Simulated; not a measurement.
# How settings change the result for C(111) slab, H on the bottom face (117 atoms), part 2 of 3

Aim: see how far forces and energy of C(111) slab, H on the bottom face (117 atoms) move when the settings change, and what each change costs. A setting counts as converged where the r.m.s. difference of forces stays under 1 % of the r.m.s. force.

Kohn-Sham DFT, PBE+D3(BJ), PAW (set soft_2), plane waves.

The cell: 108 C and 9 H. Beside vacuum, support functions can miss their usual error bounds without a warning. The main run has no spin polarisation.

So far. Step 2 (Plane-wave single point): The r.m.s. force component of 1.3 eV/Å sets the scale for the differences below.

### Step 3. Isolated slab (cell lengthened by the program)

Periodic images along the normal couple through the vacuum; this run cuts them off.

input.yaml

```yaml
crystal:
  lattice:
    - [7.56675, 0.0, 0.0]
    - [-3.78337, 6.553, 0.0]
    - [0.0, 0.0, 23.90189]
  atoms:
    [... the 117 atom lines of step 2 ...]
  periodic: [true, true, false]
kpoints:
  mp_grid: { grid: [2, 2, 1] }
hamiltonian:
  xc: pbe
  dispersion: d3bj
scf:
  occupations: { method: gaussian, width: 0.025 }
output:
  forces: true
  populations: true
  dos:
    method: { smearing: { sigma: 0.15 } }
    de: 0.1
    projected:
      site_lists:
        C: [C]
        H: [H]
        hydrogen: [108, 109, 110, 111, 112, 113, 114, 115, 116]
  eigenvalues: true
  write_density: true
  write_potential: true
  volumetric_format: npy
```

Launch:

```console
> dft run input.yaml --threads 8 --pin off --max-ram 15872MiB --backend cpu --events-out ev --progress --plain --runs-dir out
```

Log:

```text
Warning: crystal.periodic: the lattice vector that does not repeat stood 0.000° off the slab's normal, 23.902 Å along it as the deck builds it. The run solves the slab on a vector along the normal, 47.708 Å long, with every atom where it was (on the deck's vector they left 11.95 Å outside them, and the widest stretch free of ions among them is 1.50 Å). [...]
crystal.periodic: the lattice vector that does not repeat stood 0.000° off the slab's normal, 23.902 Å along it as the deck builds it. The run solves the slab on a vector along the normal, 47.708 Å long, with every atom where it was (on the deck's vector they left 11.95 Å outside them, [...]
[...]
Crystal: 117 atoms, lattice volume = 2365.602 Å³
Basis set: ecut = 420 eV, 46263 PW (Γ), exchange–correlation on 108×108×640 points (8 copies of the dense FFT grid, shifted against one another)
Bands: 338, of which v1, the nominal top of the filled ones, is band 221 counted from 1 (220 counted from 0)
Symmetry: 1 space group operations
[...]
k-points: 4
[...]
SCF iter   1: F=—  HF=-27227.923533 eV  |F-HF|=—  |Δ(HF+E_count)|=         —  Δρ=1.01e-2  dr2=7.77e0  ethr=1.77e-3  ⟨swp⟩=13.5  Hψ=11079  notcnv=0  defer=380
[...]
SCF iter  50: F=—  HF=-27227.091286 eV  |F-HF|=—  |Δ(HF+E_count)|=   4.30e-7  Δρ=1.50e-6  dr2=1.21e-7  ethr=3.62e-11  ⟨swp⟩=2.5  Hψ=1799  notcnv=0  defer=440
SCF iter  51: F=-27227.091287 eV  HF=-27227.091286 eV  |F-HF|=5.91e-7  |Δ(HF+E_count)|=   1.55e-7  Δρ=1.15e-6  dr2=5.67e-8  ethr=2.27e-11  ⟨swp⟩=58.5  Hψ=24188  notcnv=0
SCF 1 converged in 51 iterations: F = -27227.091287 eV  dr2 = 5.67e-8
[...]
SCF converged after 51 iterations
the last check of whether an eigenvalue changes by more than its tolerance under the output density was not made (no_room)
Free energy (F): -27227.091287 eV
[...]
Internal energy: -27227.065720 eV  (E = F + TS)
E sigma→0 (E₀):  -27227.078503 eV
Entropy (-TS):   -0.025567 eV (-0.219 meV/atom)
Fermi energy:    -3.680525 eV
[...]
Σ components = -27227.091287   (vs F -27227.091287, Δ=0.00e0)
--- Forces (eV/Å), atoms counted from 1 ---
  atom   1  C     -0.71614909    -1.57065193    -0.39655469
  atom   2  C      0.91396880     0.90975814     0.71333959
  atom   3  C     -0.55060624     0.02690319     0.14233595
  atom   4  C      0.24652230     0.59198476     0.23638510
[...]
atom 117  H     -0.21216808     0.11421660     0.70012138
  max |Σ_I F_I| component: 4.03e-4 eV/Å
--- Band table (eV) ---
[...]
° read free of the cell's end (the report's vacuum.weakly_bound_levels)
--- Löwdin populations: 117 sites ---
  site symbol       q [e]
     0      C      3.9620
     1      C      4.1284
     2      C      3.9862
[...]
116      H      0.8674
  spilling = 0.004688 (of n_electrons = 441.000000)
```

Wall time 72 s (8 threads of AMD EPYC 9R45, shared host); peak memory 14 GiB.

The program notes that it set the height of the cell itself.

Forces differ from the reference by 15 meV/Å r.m.s., 1.1 % of their size; the energy by +1.6 meV/atom. It took 72 s and 51 cycles; the reference's time can't be set against it, since the two runs asked for unlike analyses.

The run gave:

- free energy: -27227.0913 eV
- free energy per atom: -232.7102 eV/atom
- SCF cycles: 51
- r.m.s. force component: 1.273 eV/Å
- longest force: 5.142 eV/Å
- Fermi energy: -3.681 eV
- levels partly filled by over 2 per cent: 12
- potential 4.5 Å over the upper face: 5.562 eV
- potential 4.5 Å under the lower face: 1.799 eV
- spilling of the projection: 0.004688

Length of the force by element and coordination:

```tsv
element	coordination	atoms	mean length of the force (eV/Å)	spread	least	most
C	all	108	1.96	1.18	0.381	5.14
C	3	9	3.88	0.166	3.67	4.18
C	4	99	1.78	1.08	0.381	5.14
H	all	9	0.613	0.313	0.112	1.13
```

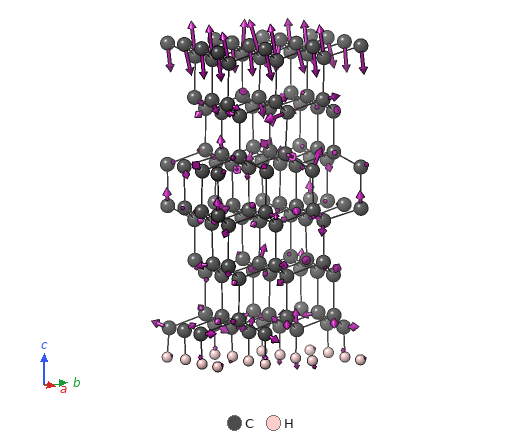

Forces as arrows; the longest in the cell is 5.14 eV/Å. Bonds to atoms that aren't drawn are left out. Some periodic images of atoms are drawn too.

Löwdin charges by element and coordination (they lack the spilled electrons, 0.018 e an atom on average):

```tsv
element	coordination	atoms	mean charge (e)	spread	least	most
C	all	108	0.0067	0.0438	-0.144	0.0706
C	3	9	0.0122	0.0154	-0.0064	0.0415
C	4	99	0.0062	0.0454	-0.144	0.0706
H	all	9	0.150	0.009	0.133	0.163
```

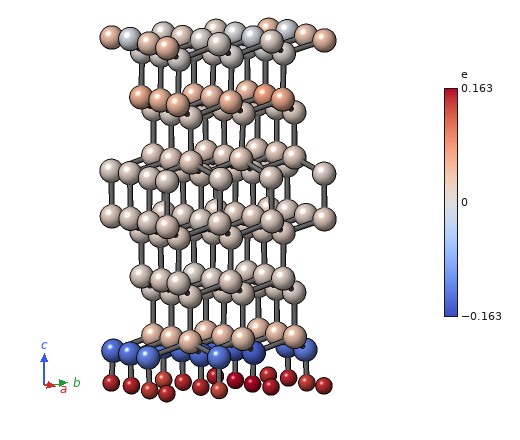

Atoms coloured by Löwdin charge. Bonds to atoms that aren't drawn are left out. Some periodic images of atoms are drawn too.

By region:

```tsv
region	atoms	mean length of the force (eV/Å)
slab	108	1.96
hydrogen	9	0.613
```

States in the cell by windows of 1 eV, zero at the Fermi level; the larger projections on atomic orbitals stand beside the total:

```tsv
from (eV)	to (eV)	total	C p	C s
-10	-9	31.8	26.1	4.8
-9	-8	33.4	28.9	3.6
-8	-7	34.2	30.1	2.8
-7	-6	43.2	39.6	2.3
-6	-5	37.4	34.9	1.8
-5	-4	35.6	33.6	1.3
-4	-3	19.7	19.0	0.6
-3	-2	8.0	7.6	0.2
-2	-1	3.9	3.9	0.0
-1	0	8.6	7.3	1.1
0	1	10.2	8.8	1.1
1	2	3.3	0.4	0.2
2	3	5.7	1.0	0.7
3	4	14.9	5.2	3.3
4	5	26.5	12.3	5.3
```

Between -23 and -10 eV lie 184 more states.

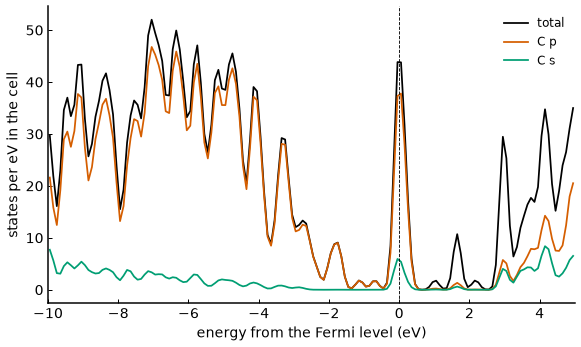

Total and projected density of states, with the broadening of the input.

The levels nearest the highest filled one (over half full), pooled over k-points and spins:

```tsv
level less the highest filled one (eV)	occupation
-0.0262	1.91
-0.0192	1.81
-0.0184	1.80
-0.0172	1.77
-0.0048	1.38
0	1.18
0.0095	0.76
0.0143	0.561
0.0176	0.443
0.0231	0.282
0.0274	0.186
0.0727	0
```

Planar average of the electrostatic potential energy along the normal, with the Fermi level as zero, after a running mean with a triangular window 4 Å wide at its base:

```tsv
height (Å)	potential energy (eV)
0.0	1.80
1.9	1.80
3.9	1.67
5.7	-2.50
7.6	-12.18
9.5	-12.61
11.5	-12.65
13.3	-12.56
15.2	-12.31
17.1	-11.05
19.1	0.34
20.9	5.51
22.8	5.56
24.7	5.56
26.7	5.56
28.5	5.56
30.4	5.56
32.4	5.56
34.3	5.36
36.1	3.24
38.0	1.81
40.0	1.80
41.9	1.80
43.7	1.80
45.6	1.80
47.6	1.80
```

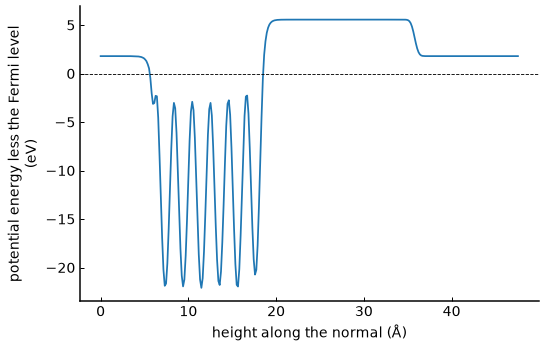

Planar average of the electrostatic potential energy; the dashed line is the Fermi level.

### Step 4. Support functions high

With localised support functions most steps grow linearly with size, though the diagonalisation grows faster unless the density matrix is cut; this run measures error and cost at this size.

This step: Kohn-Sham DFT, PBE+D3(BJ), PAW (set soft_2), localised support functions (high).

input.yaml

```yaml
crystal:
  lattice:
    - [7.56675, 0.0, 0.0]
    - [-3.78337, 6.553, 0.0]
    - [0.0, 0.0, 23.90189]
  atoms:
    [... the 117 atom lines of step 2 ...]
kpoints:
  mp_grid: { grid: [2, 2, 1] }
hamiltonian:
  xc: pbe
  dispersion: d3bj
scf:
  occupations: { method: gaussian, width: 0.025 }
  eigensolver: { kind: { support_functions: { accuracy: high } } }
  mixing: { beta: 0.2 }
  max_iter: 150
output:
  forces: true
  eigenvalues: true
```

Log:

```text
Warning: scf.eigensolver.kind.support_functions: disabling space-group detection — the functions' gradient is summed over unrotated k-points, so no spatial operation reduces the k-mesh or symmetrises the density; time reversal is kept, so that k and −k are solved as one point where they differ and the mesh holds both, and exact exchange and, on two spinor components, a DFT+U term hold to it where the run has them: [...]
settings of this run that can trade accuracy for cost: scf.eigensolver.kind.support_functions [...]
[...]
Crystal: 117 atoms, lattice volume = 1185.173 Å³
Basis set: ecut = 420 eV, 23131 PW (Γ), exchange–correlation on 120×120×360 points (8 copies of the dense FFT grid, shifted against one another)
Bands: 265, of which v1, the nominal top of the filled ones, is band 221 counted from 1 (220 counted from 0)
Symmetry: 1 space group operations
k-points: 4
[...]
SCF iter   1: F=—  HF=-27242.591944 eV  |F-HF|=—  |Δ(HF+E_count)|=         —  Δρ=9.20e-2  dr2=8.15e1  ethr=1.00e-1
[...]
SCF iter  41: F=—  HF=-27227.735912 eV  |F-HF|=—  |Δ(HF+E_count)|=   5.19e-5  Δρ=4.83e-7  dr2=2.90e-9  ethr=1.08e-12  κ⁻¹=3.2e-4(r=7)
SCF iter  42: F=-27227.735929 eV  HF=-27227.735929 eV  |F-HF|=2.54e-9  |Δ(HF+E_count)|=   1.75e-5  Δρ=3.12e-7  dr2=1.46e-9  ethr=1.00e-12
SCF 1 converged in 42 iterations: F = -27227.736989 eV  dr2 = 1.46e-9
[...]
SCF converged after 42 iterations
Stability not checked: this state was not tested for a lower state beside it, because the mixer in use, unlike msr1, does not test its closes by its own steps (another_mixer; see scf.mixing.algorithm and scf.lower_state_search)
Free energy (F): -27227.736989 eV
[...]
Internal energy: -27227.711304 eV  (E = F + TS)
E sigma→0 (E₀):  -27227.724147 eV
Entropy (-TS):   -0.025685 eV (-0.220 meV/atom)
Fermi energy:    5.599895 eV
[...]
Σ components = -27227.736989   (vs F -27227.736989, Δ=0.00e0)
--- Forces (eV/Å), atoms counted from 1 ---
  atom   1  C     -0.71624106    -1.57276131    -0.37776616
  atom   2  C      0.91473628     0.91204069     0.66237957
  atom   3  C     -0.55016834     0.02674556     0.14398182
  atom   4  C      0.24580784     0.59183758     0.22988135
[...]
atom 117  H     -0.21459277     0.11491616     0.74330097
  max |Σ_I F_I| component: 1.38e-3 eV/Å
--- Band table (eV) ---
[...]
```

The job ended after 4.4 min (8 threads; peak memory 5.7 GiB).

The program notes that the band table was not solved further than the SCF left it and it switched symmetry off.

Keys that differ from the reference: support_functions.accuracy = "high", scf.max_iter = 150 and scf.mixing.beta = 0.2.

Forces differ from the reference by 1.9 meV/Å r.m.s., 0.15 % of their size, well within a tolerance of 1 %; the energy by -3.9 meV/atom. It took 4.4 min and 42 cycles; the reference's time can't be set against it, since the two runs asked for unlike analyses.

### Step 5. Support functions medium

The cell is solved in localised support functions.

This step: Kohn-Sham DFT, PBE+D3(BJ), PAW (set soft_2), localised support functions (medium).

input.yaml, the sections that differ from step 4:

```yaml
scf:
  occupations: { method: gaussian, width: 0.025 }
  eigensolver: { kind: { support_functions: { accuracy: medium } } }
  mixing: { beta: 0.2 }
  max_iter: 150
# crystal, kpoints, hamiltonian, output: as in step 4
```

Log:

```text
[...]
Crystal: 117 atoms, lattice volume = 1185.173 Å³
Basis set: ecut = 420 eV, 23131 PW (Γ), exchange–correlation on 108×108×320 points (8 copies of the dense FFT grid, shifted against one another)
Bands: 265, of which v1, the nominal top of the filled ones, is band 221 counted from 1 (220 counted from 0)
Symmetry: 1 space group operations
k-points: 4
[...]
SCF iter   1: F=—  HF=-27235.497415 eV  |F-HF|=—  |Δ(HF+E_count)|=         —  Δρ=8.98e-2  dr2=7.63e1  ethr=1.00e-1
[...]
SCF iter  30: F=—  HF=-27227.729155 eV  |F-HF|=—  |Δ(HF+E_count)|=   1.99e-6  Δρ=1.62e-5  dr2=4.85e-6  ethr=1.50e-9  κ⁻¹=8.1e-5(r=7)
SCF iter  31: F=-27227.729157 eV  HF=-27227.729156 eV  |F-HF|=5.48e-7  |Δ(HF+E_count)|=   1.42e-6  Δρ=9.95e-6  dr2=1.74e-6  ethr=1.10e-9
SCF 1 converged in 31 iterations: F = -27227.737161 eV  dr2 = 1.74e-6
[...]
SCF converged after 31 iterations
[...]
Free energy (F): -27227.737161 eV
[...]
Internal energy: -27227.711508 eV  (E = F + TS)
E sigma→0 (E₀):  -27227.724335 eV
Entropy (-TS):   -0.025653 eV (-0.219 meV/atom)
Fermi energy:    5.600032 eV
[...]
Σ components = -27227.737161   (vs F -27227.737161, Δ=0.00e0)
--- Forces (eV/Å), atoms counted from 1 ---
  atom   1  C     -0.71623646    -1.57267926    -0.37702284
  atom   2  C      0.91471018     0.91199430     0.66299689
  atom   3  C     -0.55020368     0.02685984     0.14534311
  atom   4  C      0.24574098     0.59197942     0.22861405
[...]
atom 117  H     -0.21462614     0.11492185     0.74406480
  max |Σ_I F_I| component: 4.93e-3 eV/Å
--- Band table (eV) ---
[...]
```

The job ended after 72 s (8 threads; peak memory 3 GiB; 9.1 min of CPU time).

Keys that differ from the reference: support_functions.accuracy = "medium", scf.max_iter = 150 and scf.mixing.beta = 0.2.

Forces differ from the reference by 2.0 meV/Å r.m.s., 0.16 % of their size, well within a tolerance of 1 %; the energy by -3.9 meV/atom. It took 72 s and 31 cycles; the reference's time can't be set against it, since the two runs asked for unlike analyses.

### Step 6. Own harder PAW set (820 eV)

Another set of potentials is tried, to see how much of the result hangs on them. Both sets freeze the same number of core electrons. Besides, the cutoff goes from 420 to 820 eV.

This step: Kohn-Sham DFT, PBE+D3(BJ), PAW (dft set), plane waves.

input.yaml, the sections that differ from step 5:

```yaml
hamiltonian:
  xc: pbe
  dispersion: d3bj
  pseudopotentials: { kind: paw, source: dft }
scf:
  occupations: { method: gaussian, width: 0.025 }
output:
  forces: true
  populations: intrinsic
  dos:
    method: { smearing: { sigma: 0.08 } }
    de: 0.1
    projected:
      site_lists:
        C: [C]
        H: [H]
        hydrogen: [108, 109, 110, 111, 112, 113, 114, 115, 116]
  eigenvalues: true
# crystal, kpoints: as in step 5
```

Log:

```text
[...]
Crystal: 117 atoms, lattice volume = 1185.173 Å³
Basis set: ecut = 820 eV, 63285 PW (Γ), exchange–correlation on 144×144×450 points (8 copies of the dense FFT grid, shifted against one another)
Bands: 338, of which v1, the nominal top of the filled ones, is band 221 counted from 1 (220 counted from 0)
Symmetry: 1 space group operations
[...]
k-points: 4
[...]
SCF iter   1: F=—  HF=-27266.439066 eV  |F-HF|=—  |Δ(HF+E_count)|=         —  Δρ=1.05e-1  dr2=1.05e2  ethr=3.10e-3  ⟨swp⟩=9.0  Hψ=8677  notcnv=0  defer=287
[...]
SCF iter  30: F=—  HF=-27227.525244 eV  |F-HF|=—  |Δ(HF+E_count)|=   5.62e-8  Δρ=1.64e-6  dr2=1.21e-7  ethr=5.36e-11  ⟨swp⟩=2.2  Hψ=1597  notcnv=0  defer=439
SCF iter  31: F=-27227.525243 eV  HF=-27227.525244 eV  |F-HF|=4.30e-8  |Δ(HF+E_count)|=   1.20e-9  Δρ=1.23e-6  dr2=6.72e-8  ethr=2.27e-11  ⟨swp⟩=30.2  Hψ=15311  notcnv=0
SCF 1 converged in 31 iterations: F = -27227.525243 eV  dr2 = 6.72e-8
[...]
SCF converged after 31 iterations
Free energy (F): -27227.525243 eV
[...]
Internal energy: -27227.499540 eV  (E = F + TS)
E sigma→0 (E₀):  -27227.512392 eV
Entropy (-TS):   -0.025703 eV (-0.220 meV/atom)
Fermi energy:    5.624209 eV
[...]
Σ components = -27227.525243   (vs F -27227.525243, Δ=0.00e0)
--- Forces (eV/Å), atoms counted from 1 ---
  atom   1  C     -0.71651140    -1.57335688    -0.37778248
  atom   2  C      0.91500663     0.91210327     0.66907339
  atom   3  C     -0.55066316     0.02666709     0.14449963
  atom   4  C      0.24580663     0.59244870     0.23011640
[...]
atom 117  H     -0.21438662     0.11510439     0.73603202
  max |Σ_I F_I| component: 3.18e-4 eV/Å
--- Band table (eV) ---
[...]
--- intrinsic populations: 117 sites ---
  site symbol       q [e]
     0      C      3.9799
     1      C      4.1509
     2      C      3.9999
[...]
116      H      0.8720
  spilling = -0.000000 (of n_electrons = 441.000000)
```

Elapsed: 63 s, on 8 threads; peak memory 13 GiB; 7.9 min of CPU time.

The program notes that it cut back its work space to fit the memory limit.

Keys that differ from the reference: hamiltonian.pseudopotentials.kind = "paw" and hamiltonian.pseudopotentials.source = "dft".

Forces differ from the reference by 1.3 meV/Å r.m.s., 0.10 % of their size. It took 63 s and 31 cycles; the reference's time can't be set against it, since the two runs asked for unlike analyses.

### Step 7. Functional revPBE+D3(BJ)

This functional strengthens the gradient correction of exchange, which tends to weaken binding against PBE. Besides, the parameters of the dispersion term change with the functional.

This step: Kohn-Sham DFT, revPBE+D3(BJ), PAW (set soft_2), plane waves.

Edit input.yaml of step 6 so:

```diff
@@ -10,5 +10,4 @@
 hamiltonian:
-  xc: pbe
+  xc: revpbe
   dispersion: d3bj
-  pseudopotentials: { kind: paw, source: dft }
 scf:
@@ -17,3 +16,3 @@
   forces: true
-  populations: intrinsic
+  populations: true
   dos:
```

Log:

```text
[...]
Crystal: 117 atoms, lattice volume = 1185.173 Å³
Basis set: ecut = 420 eV, 23131 PW (Γ), exchange–correlation on 108×108×320 points (8 copies of the dense FFT grid, shifted against one another)
Bands: 338, of which v1, the nominal top of the filled ones, is band 221 counted from 1 (220 counted from 0)
Symmetry: 1 space group operations
[...]
k-points: 4
[...]
SCF iter   1: F=—  HF=-27348.647966 eV  |F-HF|=—  |Δ(HF+E_count)|=         —  Δρ=1.87e-2  dr2=2.80e1  ethr=1.77e-3  ⟨swp⟩=7.8  Hψ=7531  notcnv=0  defer=356
[...]
SCF iter  27: F=—  HF=-27346.893679 eV  |F-HF|=—  |Δ(HF+E_count)|=   9.41e-7  Δρ=2.66e-6  dr2=1.54e-7  ethr=8.63e-11  ⟨swp⟩=2.0  Hψ=1561  notcnv=0  defer=441
SCF iter  28: F=-27346.893680 eV  HF=-27346.893679 eV  |F-HF|=3.45e-7  |Δ(HF+E_count)|=   1.80e-7  Δρ=1.92e-6  dr2=7.72e-8  ethr=2.27e-11  ⟨swp⟩=27.2  Hψ=12304  notcnv=0
SCF 1 converged in 28 iterations: F = -27346.893680 eV  dr2 = 7.72e-8
[...]
SCF converged after 28 iterations
Free energy (F): -27346.893680 eV
[...]
Internal energy: -27346.869409 eV  (E = F + TS)
E sigma→0 (E₀):  -27346.881544 eV
Entropy (-TS):   -0.024271 eV (-0.207 meV/atom)
Fermi energy:    5.702996 eV
[...]
Σ components = -27346.893680   (vs F -27346.893680, Δ=0.00e0)
--- Forces (eV/Å), atoms counted from 1 ---
  atom   1  C     -0.72667133    -1.58651564    -0.33210149
  atom   2  C      0.92267449     0.92145690     0.58542607
  atom   3  C     -0.55596048     0.02752319     0.15834688
  atom   4  C      0.24250994     0.60449147     0.24164103
[...]
atom 117  H     -0.21848023     0.11701063     0.78252875
  max |Σ_I F_I| component: 6.37e-5 eV/Å
--- Band table (eV) ---
[...]
--- Löwdin populations: 117 sites ---
  site symbol       q [e]
     0      C      3.9623
     1      C      4.1257
     2      C      3.9859
[...]
116      H      0.8600
  spilling = 0.004764 (of n_electrons = 441.000000)
```

Run time: 23 s. Hardware: 8 threads; peak memory 7.3 GiB.

Forces differ from the reference by 25 meV/Å r.m.s., 2.0 % of their size.

(Part 2 of 3 ends here.)

[Logs are printed without paths, hosts, clocks, repeated set-up lines and the standing remarks that a program may print on its own settings, such as how far it seeks lower states.]

[Hosts, paths, dates, database ids (printed as entryN), source tags and the programs' standing remarks are cut or masked in the printed files.]
